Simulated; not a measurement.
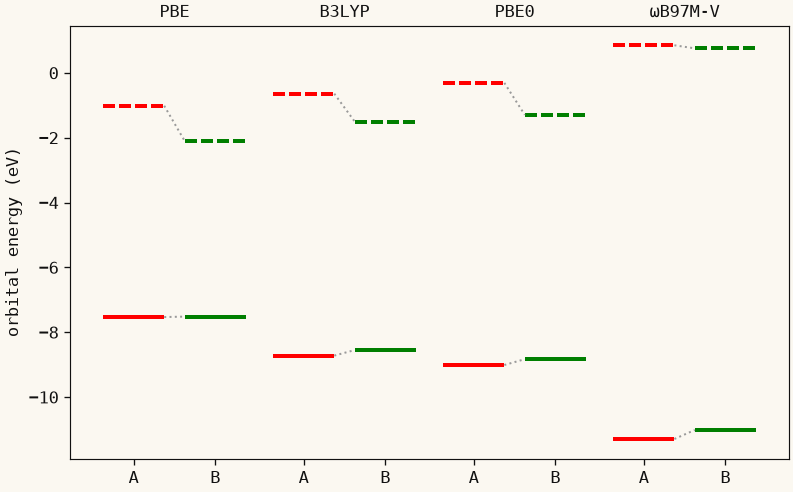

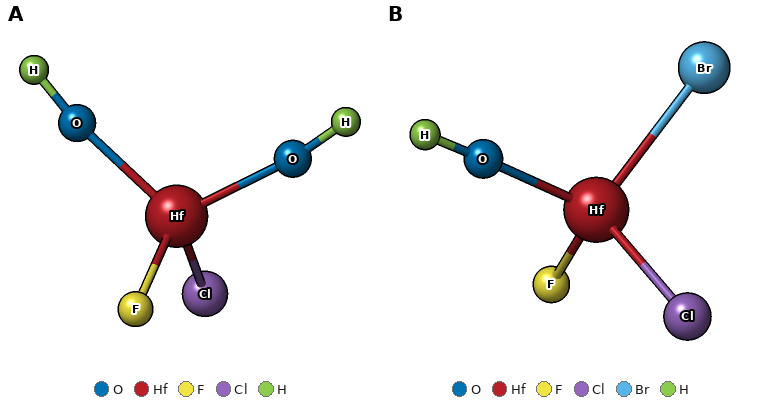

One change: A, HfH₂O₂ClF (SMILES [OH][Hf]([OH])([F])[Cl]), becomes B, HfHOBrClF (SMILES [OH][Hf@]([F])([Cl])[Br]). OH on Hf is replaced by Br. HOMO (solid) and LUMO (dashed) computed in def2-TZVPP at PBE0-D4/def2-TZVP geometries, both minima by their frequencies, gas phase. Empty levels above zero depend strongly on the basis.

**What does the change do to HOMO and LUMO?**

PBE: the HOMO hardly moves, the LUMO falls by 1.08 eV, and the separation goes from 6.52 to 5.42 eV. B3LYP: the HOMO rises by 0.17 eV, the LUMO falls by 0.86 eV, and the separation goes from 8.08 to 7.05 eV. PBE0: the HOMO rises by 0.18 eV, the LUMO falls by 0.99 eV, and the separation goes from 8.70 to 7.54 eV. ωB97M-V: the HOMO rises by 0.28 eV, the LUMO falls by 0.10 eV, and the separation goes from 12.14 to 11.77 eV.

**Do the functionals agree on the effect?**

They agree on the direction for both levels; the HOMO shift lies between 0.01 and 0.28 eV and the LUMO shift between −1.08 and −0.10 eV, while the separations themselves differ by up to 6.3 eV between functionals.

Caveats: core potentials past krypton; spin-orbit coupling is left out, and with Hf it can shift these values.
